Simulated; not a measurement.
Geometry relaxation, with input and output: ZrS$_{2}$ (part 1 of 3)

- system: ZrS$_{2}$ (slab, 6 atoms in the cell)
- method: DFT PBE+D3(BJ), scalar-relativistic, plane waves, PAW, PAW set soft_1, no spin polarisation

The input holds or restrains some coordinates. Forces given for the steps count only the free coordinates.

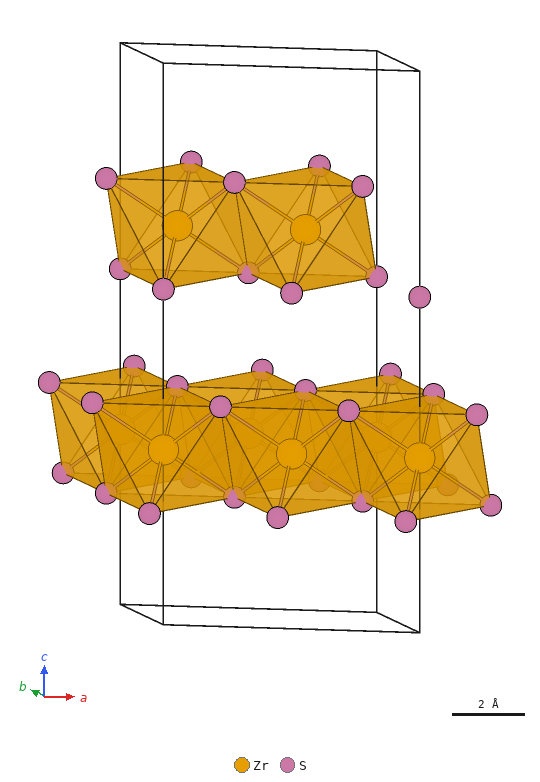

The starting structure (polyhedral view of the 2 × 1 repeat of the cell, with the vacuum cut short, seen slightly off an axis; polyhedra are completed across the faces of the cell). An atom can appear more than once, as a periodic image.

### Input
```yaml
crystal:
  lattice:
    - [3.6492443529, 0.0, 0.0]
    - [-1.8246221765, 3.1603383142, 0.0]
    - [0.0, 0.0, 23.334616013]
  atoms:
    - { symbol: Zr, position: [0.0, 0.0, 0.2553541868] }
    - { symbol: S, position: [0.3333333333, 0.6666666667, 0.3176538298] }
    - { symbol: S, position: [0.6666666667, 0.3333333333, 0.1928465417] }
    - { symbol: Zr, position: [0.3333333333, 0.6666666667, 0.5131092147] }
    - { symbol: S, position: [0.6666666667, 1.3333333333, 0.5756113773] }
    - { symbol: S, position: [1.0, 1.0, 0.4508096601] }
basis:
  ecutwfc: 420
kpoints:
  mp_grid: { grid: [9, 9, 1] }
hamiltonian:
  xc: pbe
  pseudopotentials: { kind: paw, paw: { folder: soft_1 } }
  dispersion: d3bj
scf:
  occupations: { method: gaussian, width: 0.05 }
output:
  forces: true
  eigenvalues: true
  write_density: true
  write_potential: true
  elf: true
  volumetric_format: npy
relax:
  adjacent_minimum: "off"
  f_tol: 0.003
  max_steps: 20
  constraints: [{ site: 2 }, { sites: [0, 1, 3, 4, 5], fix: xy }]
efield:
  axis: 3
  dipole_correction: true
  ramp_width: 0.04
```

Machine: 1 thread of Arm Neoverse V2, 24 GiB of memory available, shared host.

Command:
```bash
dft run input.yaml --threads 1 --pin off --max-ram 3072MiB --backend cpu --events-out ev --progress --plain --runs-dir out
```

### The program's output
```
Engine: dft, aarch64-unknown-linux-gnu
Pseudopotentials: kind: paw
Pseudopotential: Zr, paw, valence charge 12, recommended cutoff 420 eV (normal), [file]
Pseudopotential: S, paw, valence charge 6, recommended cutoff 420 eV (normal), [file]
Functional definition: PBE
  parameter kappa = 0.804
  parameter beta = 0.06672455060314922
  exchange = pbe_x(kappa = kappa, mu = beta*pi^2/3)
  correlation = pbe_c(beta = beta)
Crystal: 6 atoms, lattice volume = 269.115 Å³
Basis set: ecut = 420 eV, 5189 PW (Γ), exchange–correlation on 50×50×320 points (8 copies of the dense FFT grid, shifted against one another)
Bands: 30, of which v1, the nominal top of the filled ones, is band 24 counted from 1 (23 counted from 0)
Symmetry: 6 space group operations
Space group: P3m1 (ITA 156), of the structure as read, at distance tolerance 6.5e-5 Å
k-points: 12 of 81 (time reversal used)
Non-local potential: Zr, projectors of the file, l = 0: 3, l = 1: 2, l = 2: 2, l = 3: 1
Non-local potential: S, projectors of the file, l = 0: 2, l = 1: 2, l = 2: 1
PAW form: soft (Blöchl's): semilocal exchange-correlation on the pseudo side does not see the compensation charge
PAW one-centre angular grid: Zr, 590 points (default); XC on 64 Gauss nodes
PAW one-centre angular grid: S, 110 points (default); XC on 64 Gauss nodes
Initial density: superposition of atomic densities (neutral atoms: chi_scale 0, normalization atom)
Initial wavefunctions: pseudopotential atomic-orbital guess
Functional: x = pbe(κ = 0.804, μ = 0.2195149727645171), c = pbe(β = 0.06672455060314922)
SCF iter   1: F=—  HF=-11988.677349 eV  |F-HF|=—  |Δ(HF+E_count)|=         —  Δρ=3.63e-2  dr2=5.63e0  ethr=3.10e-3  p=-0.000 e·Å  D=-2.87e-9 V/Å  ΔV_dip=0.00 eV  dr2_dipole=1.97e-9  V_vac-E_F(+/−)=7.21/7.21 eV  ⟨swp⟩=8.3  Hψ=1986  notcnv=0
efield: sawtooth ramp at fractional position 0.8642 (placed from the atoms, in the widest stretch of the axis that holds none; the zero of the levels goes with the place), width 0.0400; the density the first Hamiltonian is built on has a dipole p = -0.000 e·Å; the dipole correction subtracts the counter field D = -2.87e-9 V/Å, which shifts the + side's vacuum level by +0.00 eV against the − side's; the planar-averaged density in the ramp window peaks in size at 4.3e-8 e/Å³
preconditioner: auto → Resta (q_TF=auto, 2.047 Å⁻¹)  ε∞=3.6  [insulator: Δε(μ)=1.875 eV  Ē_g=8.010 eV  σ=0.050 eV  W_gap=1.00  n_scr=32 (ndim 8)  ℏωp=12.8 eV  f_vac=0.469  D(μ)=0.00/eV (n_scr^D=0)  ε∞_Penn≈3.6  vacuum switching on, ρ_ref=4.7e-3 e/Å³]
SCF iter   2: F=—  HF=-11987.142887 eV  |F-HF|=—  |Δ(HF+E_count)|=    1.53e0  Δρ=1.40e-2  dr2=7.36e-1  ethr=3.10e-3  p=-0.000 e·Å  D=-7.47e-6 V/Å  ΔV_dip=0.00 eV  dr2_dipole=4.28e-8  V_vac-E_F(+/−)=6.76/6.76 eV  ⟨swp⟩=3.6  Hψ=880  notcnv=0  defer=23
SCF iter   3: F=—  HF=-11987.041188 eV  |F-HF|=—  |Δ(HF+E_count)|=   1.02e-1  Δρ=6.86e-3  dr2=1.15e-1  ethr=1.53e-3  p=0.000 e·Å  D=3.67e-5 V/Å  ΔV_dip=-0.00 eV  dr2_dipole=4.90e-8  V_vac-E_F(+/−)=6.30/6.30 eV  ⟨swp⟩=2.0  Hψ=524  notcnv=0  defer=23
SCF iter   4: F=—  HF=-11987.040667 eV  |F-HF|=—  |Δ(HF+E_count)|=   5.21e-4  Δρ=2.04e-3  dr2=1.29e-2  ethr=2.39e-4  p=-0.000 e·Å  D=-1.84e-5 V/Å  ΔV_dip=0.00 eV  dr2_dipole=1.27e-7  V_vac-E_F(+/−)=6.09/6.09 eV  ⟨swp⟩=2.0  Hψ=555  notcnv=0  defer=23
SCF iter   5: F=—  HF=-11987.043472 eV  |F-HF|=—  |Δ(HF+E_count)|=   2.81e-3  Δρ=5.73e-4  dr2=5.01e-3  ethr=2.69e-5  p=0.000 e·Å  D=1.01e-4 V/Å  ΔV_dip=-0.00 eV  dr2_dipole=7.00e-7  V_vac-E_F(+/−)=5.92/5.92 eV  ⟨swp⟩=2.0  Hψ=489  notcnv=0  defer=23
SCF iter   6: F=—  HF=-11987.043101 eV  |F-HF|=—  |Δ(HF+E_count)|=   3.71e-4  Δρ=2.83e-4  dr2=4.70e-4  ethr=1.04e-5  p=-0.000 e·Å  D=-3.37e-6 V/Å  ΔV_dip=0.00 eV  dr2_dipole=3.83e-8  V_vac-E_F(+/−)=5.94/5.94 eV  ⟨swp⟩=2.0  Hψ=455  notcnv=0  defer=23
SCF iter   7: F=—  HF=-11987.043209 eV  |F-HF|=—  |Δ(HF+E_count)|=   1.08e-4  Δρ=7.72e-5  dr2=3.97e-5  ethr=9.78e-7  p=0.000 e·Å  D=2.17e-5 V/Å  ΔV_dip=-0.00 eV  dr2_dipole=3.04e-9  V_vac-E_F(+/−)=5.91/5.91 eV  ⟨swp⟩=2.1  Hψ=531  notcnv=0  defer=23
SCF iter   8: F=—  HF=-11987.043329 eV  |F-HF|=—  |Δ(HF+E_count)|=   1.20e-4  Δρ=2.35e-5  dr2=4.48e-6  ethr=8.26e-8  p=0.000 e·Å  D=3.92e-6 V/Å  ΔV_dip=-0.00 eV  dr2_dipole=1.60e-8  V_vac-E_F(+/−)=5.90/5.90 eV  ⟨swp⟩=2.0  Hψ=498  notcnv=0  defer=23
SCF iter   9: F=—  HF=-11987.043329 eV  |F-HF|=—  |Δ(HF+E_count)|=   2.45e-7  Δρ=6.55e-6  dr2=4.93e-7  ethr=9.33e-9  p=0.000 e·Å  D=5.55e-5 V/Å  ΔV_dip=-0.00 eV  dr2_dipole=1.57e-7  V_vac-E_F(+/−)=5.90/5.90 eV  ⟨swp⟩=2.0  Hψ=491  notcnv=0  defer=23
SCF iter  10: F=-11987.043329 eV  HF=-11987.043329 eV  |F-HF|=3.07e-8  |Δ(HF+E_count)|=   7.03e-8  Δρ=2.20e-6  dr2=4.00e-8  ethr=4.69e-10  p=0.000 e·Å  D=7.55e-6 V/Å  ΔV_dip=-0.00 eV  dr2_dipole=8.42e-9  V_vac-E_F(+/−)=5.90/5.90 eV  ⟨swp⟩=21.3  Hψ=3373  notcnv=0
SCF 1 converged in 10 iterations: F = -11987.043329 eV  dr2 = 4.00e-8
  greatest PAW one-centre occupation: 0.997 electrons in one spin orbital (limit 2), on the Zr atom at site 3 (counted from 0), in its partial waves of l = 0
relax step   1: F+E_penalty+E_count = -11987.04332889 eV  Δ(F+E_penalty+E_count) = +0.000e0 eV  max|allowed force component| = 4.371e-2 eV/Å  Δτ_max = 0.0000 Å  (10 SCF iters, dr2 threshold 2.25e-7 eV, accepted)
Initial density: handed on by an earlier stage of this run
Initial wavefunctions: those handed on with the density
iter 1 solved again at ethr=3.20e-4 eV; its pass at ethr=3.10e-3 eV (dr2=1.53e-1 eV) is discarded
SCF iter   1: F=—  HF=-11987.061522 eV  |F-HF|=—  |Δ(HF+E_count)|=         —  Δρ=7.03e-3  dr2=1.57e-1  ethr=3.20e-4  p=0.000 e·Å  D=7.59e-6 V/Å  ΔV_dip=-0.00 eV  dr2_dipole=9.66e-3  V_vac-E_F(+/−)=5.91/5.91 eV  ⟨swp⟩=2.0  Hψ=1651  notcnv=0  defer=22
efield: sawtooth ramp at fractional position 0.8642 (handed on by an earlier solve), width 0.0400; the density the first Hamiltonian is built on has a dipole p = 0.000 e·Å; the dipole correction subtracts the counter field D = 7.59e-6 V/Å, which shifts the + side's vacuum level by -0.00 eV against the − side's; the planar-averaged density in the ramp window peaks in size at 1.5e-7 e/Å³
preconditioner: auto → Resta (q_TF=auto, 2.047 Å⁻¹)  ε∞=4.1  [insulator: Δε(μ)=0.948 eV  Ē_g=7.230 eV  σ=0.050 eV  W_gap=1.00  n_scr=32 (ndim 8)  ℏωp=12.8 eV  f_vac=0.488  D(μ)=0.00/eV (n_scr^D=0)  ε∞_Penn≈4.1  vacuum switching on, ρ_ref=3.8e-3 e/Å³]
SCF iter   2: F=—  HF=-11987.047424 eV  |F-HF|=—  |Δ(HF+E_count)|=   1.41e-2  Δρ=3.35e-3  dr2=3.91e-2  ethr=3.20e-4  p=0.020 e·Å  D=1.35e-2 V/Å  ΔV_dip=-0.32 eV  dr2_dipole=5.83e-3  V_vac-E_F(+/−)=5.65/5.97 eV  ⟨swp⟩=3.1  Hψ=583  notcnv=0  defer=22
SCF iter   3: F=—  HF=-11987.044876 eV  |F-HF|=—  |Δ(HF+E_count)|=   2.55e-3  Δρ=2.12e-3  dr2=1.19e-2  ethr=8.15e-5  p=0.002 e·Å  D=1.57e-3 V/Å  ΔV_dip=-0.04 eV  dr2_dipole=6.38e-4  V_vac-E_F(+/−)=5.88/5.91 eV  ⟨swp⟩=2.2  Hψ=530  notcnv=0  defer=22
SCF iter   4: F=—  HF=-11987.044690 eV  |F-HF|=—  |Δ(HF+E_count)|=   1.86e-4  Δρ=2.85e-4  dr2=1.92e-4  ethr=2.48e-5  p=0.002 e·Å  D=1.68e-3 V/Å  ΔV_dip=-0.04 eV  dr2_dipole=3.27e-5  V_vac-E_F(+/−)=5.89/5.93 eV  ⟨swp⟩=2.2  Hψ=629  notcnv=0  defer=22
SCF iter   5: F=—  HF=-11987.044718 eV  |F-HF|=—  |Δ(HF+E_count)|=   2.82e-5  Δρ=1.27e-4  dr2=1.51e-4  ethr=4.00e-7  p=0.001 e·Å  D=3.89e-4 V/Å  ΔV_dip=-0.01 eV  dr2_dipole=2.47e-5  V_vac-E_F(+/−)=5.90/5.91 eV  ⟨swp⟩=2.5  Hψ=610  notcnv=0  defer=22
SCF iter   6: F=—  HF=-11987.044713 eV  |F-HF|=—  |Δ(HF+E_count)|=   5.41e-6  Δρ=4.30e-5  dr2=1.15e-5  ethr=3.14e-7  p=0.001 e·Å  D=6.49e-4 V/Å  ΔV_dip=-0.02 eV  dr2_dipole=3.06e-7  V_vac-E_F(+/−)=5.90/5.92 eV  ⟨swp⟩=2.0  Hψ=398  notcnv=0  defer=22
SCF iter   7: F=—  HF=-11987.044848 eV  |F-HF|=—  |Δ(HF+E_count)|=   1.36e-4  Δρ=1.49e-5  dr2=1.61e-6  ethr=2.39e-8  p=0.001 e·Å  D=5.55e-4 V/Å  ΔV_dip=-0.01 eV  dr2_dipole=3.30e-9  V_vac-E_F(+/−)=5.91/5.92 eV  ⟨swp⟩=2.0  Hψ=488  notcnv=0  defer=22
SCF iter   8: F=—  HF=-11987.044848 eV  |F-HF|=—  |Δ(HF+E_count)|=   7.74e-8  Δρ=5.61e-6  dr2=1.67e-7  ethr=3.36e-9  p=0.001 e·Å  D=5.06e-4 V/Å  ΔV_dip=-0.01 eV  dr2_dipole=1.33e-8  V_vac-E_F(+/−)=5.91/5.92 eV  ⟨swp⟩=2.0  Hψ=490  notcnv=0  defer=22
SCF iter   9: F=-11987.044848 eV  HF=-11987.044848 eV  |F-HF|=7.94e-9  |Δ(HF+E_count)|=   1.33e-9  Δρ=1.46e-6  dr2=1.92e-8  ethr=2.49e-10  p=0.001 e·Å  D=4.57e-4 V/Å  ΔV_dip=-0.01 eV  dr2_dipole=2.35e-12  V_vac-E_F(+/−)=5.91/5.92 eV  ⟨swp⟩=19.7  Hψ=3236  notcnv=0
SCF 2 converged in 9 iterations: F = -11987.044848 eV  dr2 = 1.92e-8
relax step   2: F+E_penalty+E_count = -11987.04484837 eV  Δ(F+E_penalty+E_count) = -1.519e-3 eV  max|allowed force component| = 1.200e-1 eV/Å  Δτ_max = 0.1729 Å  (9 SCF iters, dr2 threshold 1.19e-7 eV, accepted)
SCF iter   1: F=—  HF=-11987.048974 eV  |F-HF|=—  |Δ(HF+E_count)|=         —  Δρ=2.49e-3  dr2=2.00e-2  ethr=4.05e-4  p=0.001 e·Å  D=4.57e-4 V/Å  ΔV_dip=-0.01 eV  dr2_dipole=1.20e-3  V_vac-E_F(+/−)=5.91/5.92 eV  ⟨swp⟩=3.8  Hψ=976  notcnv=0  defer=23
efield: sawtooth ramp at fractional position 0.8642 (handed on by an earlier solve), width 0.0400; the density the first Hamiltonian is built on has a dipole p = 0.001 e·Å; the dipole correction subtracts the counter field D = 4.57e-4 V/Å, which shifts the + side's vacuum level by -0.01 eV against the − side's; the planar-averaged density in the ramp window peaks in size at 4.2e-8 e/Å³
preconditioner: auto → Resta (q_TF=auto, 2.047 Å⁻¹)  ε∞=4.1  [insulator: Δε(μ)=0.967 eV  Ē_g=7.220 eV  σ=0.050 eV  W_gap=1.00  n_scr=32 (ndim 8)  ℏωp=12.8 eV  f_vac=0.484  D(μ)=0.00/eV (n_scr^D=0)  ε∞_Penn≈4.1  vacuum switching on, ρ_ref=3.8e-3 e/Å³]
SCF iter   2: F=—  HF=-11987.047032 eV  |F-HF|=—  |Δ(HF+E_count)|=   1.94e-3  Δρ=1.20e-3  dr2=4.84e-3  ethr=4.16e-5  p=-0.006 e·Å  D=-4.37e-3 V/Å  ΔV_dip=0.10 eV  dr2_dipole=6.03e-4  V_vac-E_F(+/−)=5.99/5.89 eV  ⟨swp⟩=1.8  Hψ=535  notcnv=0  defer=22
SCF iter   3: F=—  HF=-11987.046678 eV  |F-HF|=—  |Δ(HF+E_count)|=   3.54e-4  Δρ=7.42e-4  dr2=1.37e-3  ethr=1.01e-5  p=-0.001 e·Å  D=-4.73e-4 V/Å  ΔV_dip=0.01 eV  dr2_dipole=5.32e-5  V_vac-E_F(+/−)=5.92/5.91 eV  ⟨swp⟩=2.0  Hψ=459  notcnv=0  defer=22
SCF iter   4: F=—  HF=-11987.046673 eV  |F-HF|=—  |Δ(HF+E_count)|=   4.23e-6  Δρ=1.09e-4  dr2=3.09e-5  ethr=2.85e-6  p=-0.001 e·Å  D=-3.83e-4 V/Å  ΔV_dip=0.01 eV  dr2_dipole=5.64e-6  V_vac-E_F(+/−)=5.91/5.90 eV  ⟨swp⟩=2.5  Hψ=563  notcnv=0  defer=22
SCF iter   5: F=—  HF=-11987.046716 eV  |F-HF|=—  |Δ(HF+E_count)|=   4.30e-5  Δρ=4.89e-5  dr2=1.42e-5  ethr=6.44e-8  p=0.000 e·Å  D=5.91e-5 V/Å  ΔV_dip=-0.00 eV  dr2_dipole=1.69e-6  V_vac-E_F(+/−)=5.91/5.91 eV  ⟨swp⟩=3.0  Hψ=670  notcnv=0  defer=22
SCF iter   6: F=—  HF=-11987.046716 eV  |F-HF|=—  |Δ(HF+E_count)|=   3.46e-7  Δρ=1.44e-5  dr2=1.39e-6  ethr=2.96e-8  p=-0.000 e·Å  D=-2.51e-5 V/Å  ΔV_dip=0.00 eV  dr2_dipole=2.56e-7  V_vac-E_F(+/−)=5.91/5.91 eV  ⟨swp⟩=2.0  Hψ=475  notcnv=0  defer=22
SCF iter   7: F=-11987.046716 eV  HF=-11987.046716 eV  |F-HF|=1.84e-7  |Δ(HF+E_count)|=   5.62e-8  Δρ=6.25e-6  dr2=3.10e-7  ethr=1.87e-9  p=0.000 e·Å  D=6.69e-5 V/Å  ΔV_dip=-0.00 eV  dr2_dipole=1.72e-9  V_vac-E_F(+/−)=5.90/5.91 eV  ⟨swp⟩=19.5  Hψ=3420  notcnv=0
SCF 3 converged in 7 iterations: F = -11987.046716 eV  dr2 = 3.10e-7
relax step   3: F+E_penalty+E_count = -11987.04671588 eV  Δ(F+E_penalty+E_count) = -1.868e-3 eV  max|allowed force component| = 5.756e-3 eV/Å  Δτ_max = 0.0625 Å  (7 SCF iters, dr2 threshold 9.00e-7 eV, accepted)
iter 1 solved again at ethr=6.49e-10 eV; its pass at ethr=3.10e-3 eV (dr2=3.12e-7 eV) is discarded
SCF iter   1: F=—  HF=-11987.046716 eV  |F-HF|=—  |Δ(HF+E_count)|=         —  Δρ=6.27e-6  dr2=3.10e-7  ethr=6.49e-10  p=0.000 e·Å  D=6.69e-5 V/Å  ΔV_dip=-0.00 eV  dr2_dipole=1.75e-9  V_vac-E_F(+/−)=5.90/5.91 eV  ⟨swp⟩=1.0  Hψ=1008  notcnv=0
efield: sawtooth ramp at fractional position 0.8642 (handed on by an earlier solve), width 0.0400; the density the first Hamiltonian is built on has a dipole p = 0.000 e·Å; the dipole correction subtracts the counter field D = 6.69e-5 V/Å, which shifts the + side's vacuum level by -0.00 eV against the − side's; the planar-averaged density in the ramp window peaks in size at 7.6e-8 e/Å³
preconditioner: auto → Resta (q_TF=auto, 2.047 Å⁻¹)  ε∞=4.1  [insulator: Δε(μ)=0.970 eV  Ē_g=7.223 eV  σ=0.050 eV  W_gap=1.00  n_scr=32 (ndim 8)  ℏωp=12.8 eV  f_vac=0.485  D(μ)=0.00/eV (n_scr^D=0)  ε∞_Penn≈4.1  vacuum switching on, ρ_ref=3.8e-3 e/Å³]
SCF iter   2: F=—  HF=-11987.046716 eV  |F-HF|=—  |Δ(HF+E_count)|=   5.01e-8  Δρ=3.47e-6  dr2=6.70e-8  ethr=6.47e-10  p=0.000 e·Å  D=6.67e-5 V/Å  ΔV_dip=-0.00 eV  dr2_dipole=1.29e-8  V_vac-E_F(+/−)=5.90/5.91 eV  ⟨swp⟩=2.0  Hψ=462  notcnv=0
SCF iter   3: F=—  HF=-11987.046716 eV  |F-HF|=—  |Δ(HF+E_count)|=   3.73e-9  Δρ=2.10e-6  dr2=3.68e-8  ethr=1.40e-10  p=0.000 e·Å  D=8.91e-5 V/Å  ΔV_dip=-0.00 eV  dr2_dipole=1.15e-12  V_vac-E_F(+/−)=5.90/5.91 eV  ⟨swp⟩=2.0  Hψ=461  notcnv=0
SCF iter   4: F=—  HF=-11987.046716 eV  |F-HF|=—  |Δ(HF+E_count)|=   3.26e-9  Δρ=1.00e-6  dr2=9.60e-9  ethr=7.66e-11  p=0.000 e·Å  D=1.06e-4 V/Å  ΔV_dip=-0.00 eV  dr2_dipole=1.81e-9  V_vac-E_F(+/−)=5.90/5.91 eV  ⟨swp⟩=2.0  Hψ=493  notcnv=0
SCF iter   5: F=-11987.046716 eV  HF=-11987.046716 eV  |F-HF|=7.09e-11  |Δ(HF+E_count)|=   1.54e-9  Δρ=2.54e-7  dr2=2.52e-10  ethr=1.87e-11  p=0.000 e·Å  D=1.13e-4 V/Å  ΔV_dip=-0.00 eV  dr2_dipole=9.07e-12  V_vac-E_F(+/−)=5.90/5.91 eV  ⟨swp⟩=9.6  Hψ=2359  notcnv=0
SCF 4 converged in 5 iterations: F = -11987.046716 eV  dr2 = 2.52e-10
relax step   4: F+E_penalty+E_count = -11987.04671606 eV  Δ(F+E_penalty+E_count) = -1.748e-7 eV  max|allowed force component| = 5.806e-3 eV/Å  Δτ_max = 0.0000 Å  (5 SCF iters, accepted)
```
